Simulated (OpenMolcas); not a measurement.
V⁴⁺ complex: multiconfigurational calculation

- system: V⁴⁺ with 6 ligands (NH3; octahedron, 1.87 Å), with no charges around it.
- method: state-averaged SS-CASPT2, IPEA shift 0.25, imaginary shift 0.1 hartree, closed shells 3s 3p of the metal and the valence shells of the ligands correlated, active space 1 electron in the shell 3d, basis ANO-RCC-VTZP on the metal and ANO-RCC-VDZP on the ligands, DKH2 scalar Hamiltonian, spin-orbit coupling by RASSI with atomic mean-field integrals (OpenMolcas)

## Input file
```
&GATEWAY
Coord
25

V 0.0 0.0 0.0
N 1.870000 0.000000 0.000000
H 2.252099 0.945728 0.000000
H 2.252099 -0.472864 0.819024
H 2.252099 -0.472864 -0.819024
N 0.000000 1.870000 0.000000
H 0.000000 2.252099 0.945728
H 0.819024 2.252099 -0.472864
H -0.819024 2.252099 -0.472864
N -1.870000 0.000000 0.000000
H -2.252099 -0.945728 0.000000
H -2.252099 0.472864 -0.819024
H -2.252099 0.472864 0.819024
N 0.000000 -1.870000 0.000000
H 0.000000 -2.252099 -0.945728
H -0.819024 -2.252099 0.472864
H 0.819024 -2.252099 0.472864
N 0.000000 0.000000 1.870000
H 0.945728 0.000000 2.252099
H -0.472864 0.819024 2.252099
H -0.472864 -0.819024 2.252099
N 0.000000 0.000000 -1.870000
H -0.945728 0.000000 -2.252099
H 0.472864 -0.819024 -2.252099
H 0.472864 0.819024 -2.252099
Basis=V.ANO-RCC-VTZP,H.ANO-RCC-VDZP,N.ANO-RCC-VDZP
Group=XYZ
NoMove
AngMom=0.0 0.0 0.0
AMFI
RICD
&SEWARD
&RASSCF
FileOrb=start.orb
Symmetry=1
Spin=2
nActEl=1 0 0
Inactive=18 21
Ras2=5 0
CIRoot=5 5 1
SDav=5
CIMx=300
Iter=150 100
PrWF=0.3
OrbListing=Nothing
MaxOrb=0
LevShft=1.0
>>> COPY $Project.JobIph JOB001
&RASSI
NrOfJobIphs=1 5
1 2 3 4 5
IphNames
JOB001
EJob
SpinOrbit
DIPRint=1.0
SOCoupling=1000.0
Subsets=2
Property=9
'ANGMOM' 1 'ANGMOM' 2 'ANGMOM' 3 'MLTPL  1' 1 'MLTPL  1' 2 'MLTPL  1' 3
'AMFI' 1 'AMFI' 2 'AMFI' 3
SOProperty=3
'ANGMOM' 1 'ANGMOM' 2 'ANGMOM' 3
>>> COPY JOB001 $Project.JobIph
&CASPT2
Multistate=5 1 2 3 4 5
NoMult
Frozen=5 6
IPEA=0.25
Imaginary=0.1
MaxIter=60
WThr=0.0 0.3 0.05
PrWF=0.5
NoMix
```

The file start.orb holds starting orbitals from an earlier step. A driver script formed the levels outside the program, from RASSI's spin-orbit matrix and the CASPT2 energies (for multi-state variants, the effective Hamiltonian), averaged over the components of each term or state. The log and the time are those of the CASPT2 step.

Hardware: 1 thread of Arm Neoverse V1, 24 GiB of memory available, shared host.

Command:
```bash
OMP_NUM_THREADS=1 MOLCAS_MEM=2457 MOLCAS_PROJECT=a pymolcas a.inp > a.log  # once for each step of the input, in one work folder
```

## Log (extracts)
```
--- CASPT2 ---
Orbital specifications:
      -----------------------

      Symmetry species                           1   2
                                                ag  au
      Frozen orbitals                            5   6
      Inactive orbitals                         13  15
      Active orbitals                            5   0
      Secondary orbitals                        94  95
      Deleted orbitals                           0   0
      Number of basis functions                117 116
Type of calculation                        SS-CASPT2
      Fock operator                              state-specific
      IPEA shift                                 0.25
      Real shift                                 0.00
      Imaginary shift                            0.10
      The input orbitals will be transformed to quasi-canonical
Reference energy:       -1283.8310161635
      E2 (Non-variational):      -1.6645108841
      Shift correction:          -0.0014608375
      E2 (Variational):          -1.6659717216
      Total energy:           -1285.4969878851
      Residual norm:              0.0000005458
      Reference weight:           0.69038
      Contributions to the CASPT2 correlation energy
      Active & Virtual Only:          0.0000000019
      One Inactive Excited:          -0.0862781957
      Two Inactive Excited:          -1.5782326903
Reference energy:       -1283.8298018624
      E2 (Non-variational):      -1.6666403823
      Shift correction:          -0.0014734487
      E2 (Variational):          -1.6681138310
      Total energy:           -1285.4979156935
      Residual norm:              0.0000007969
      Reference weight:           0.68969
      Contributions to the CASPT2 correlation energy
      Active & Virtual Only:          0.0000000018
      One Inactive Excited:          -0.0883731115
      Two Inactive Excited:          -1.5782672727
::    CASPT2 Root  1     Total energy:  -1285.49698789
::    CASPT2 Root  2     Total energy:  -1285.49791569
::    CASPT2 Root  3     Total energy:  -1285.49790377
::    CASPT2 Root  4     Total energy:  -1285.29292678
::    CASPT2 Root  5     Total energy:  -1285.29295138
```

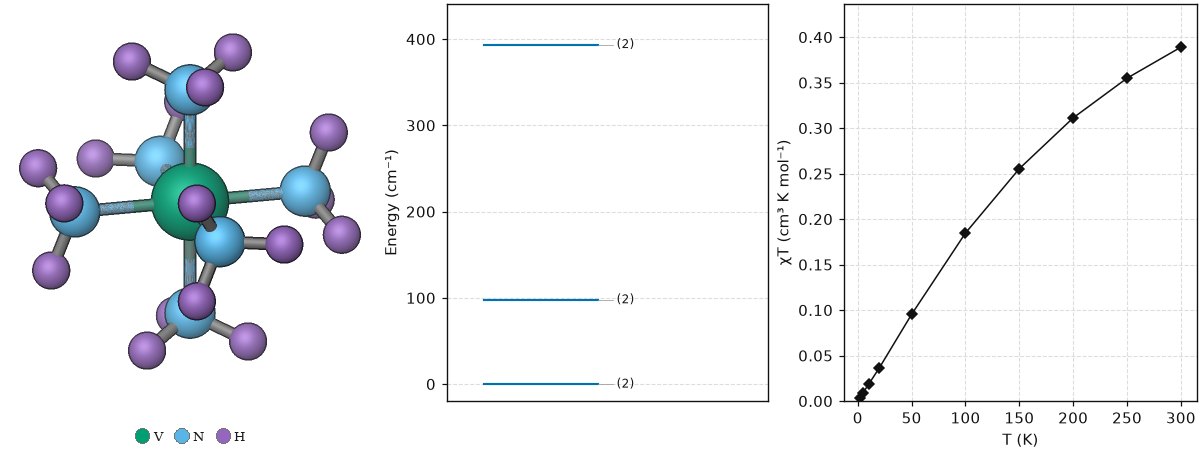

**Figure 1.** V⁴⁺ (3d) with 6 ligands, NH₃, at 1.87 Å (arrangement: octahedron, Ci), and its levels and susceptibility. Labels give the representation in O, Td, D4 or D3 as the site allows (double group for half-integer spin) where it could be assigned and, in brackets, the degeneracy; spin-free states, where drawn, share the zero of the spin-orbit levels. Powder susceptibility by Van Vleck's formula. The ground level is a Kramers doublet, 100 % from states of spin multiplicity 2. Its principal g values are all close to zero. The next level lies at 98 cm⁻¹. χT is close to 0 cm³ K mol⁻¹ at 2 K and 0.389 at 300 K, an effective moment of 1.76 μB.

## Results in brief

```tsv
quantity	value
outcome	converged
energy of the lowest spin-free term	−1285.49791 hartree
energy of the lowest spin-orbit level	−1285.49835 hartree
CASPT2 correlation energy	−1.6669 hartree
largest spread among components of a term	5.4 cm⁻¹
lowest reference weight	0.690
wall time	64 s
peak memory	0.22 GiB
```

## Remarks

Caveats: orbital doublet at a regular site, Jahn-Teller distortion not allowed for; covalent bonds, ligand orbitals missing from the active space; distances are set from ionic radii, not optimised.
